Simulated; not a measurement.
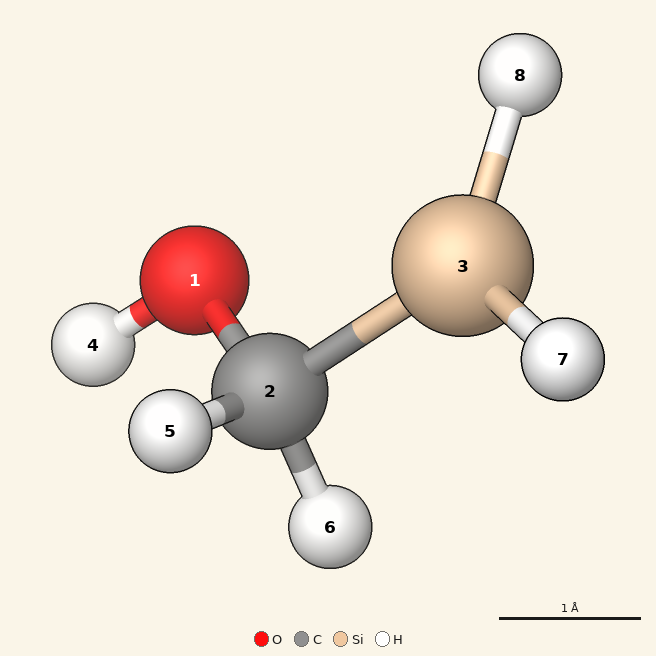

The view is orthographic, and the bar gives the scale. Charge +1, singlet. The computed structure is the end point of a PBE0-D4/def2-TZVP optimisation. No frequency run is at hand to confirm it as a minimum.

Write Cartesian coordinates in Å in the frame of the picture: x to the right, y up, z towards the viewer, origin at the mean of the atomic positions.

```xyz
8
CH5OSi
O   -0.93   0.38  -1.15
C   -0.40  -0.41  -0.15
Si   0.98   0.49   0.68
H   -1.65  -0.07  -1.60
H   -1.10  -0.69   0.65
H    0.03  -1.37  -0.49
H    1.69  -0.18   1.79
H    1.39   1.85   0.28
```

Timing: the PBE0-D4/def2-TZVP run behind this (8 atoms in its input) needed 50 s of wall time on 2 threads of Intel Xeon Platinum 8259CL. The host was shared, and the program was a development build.
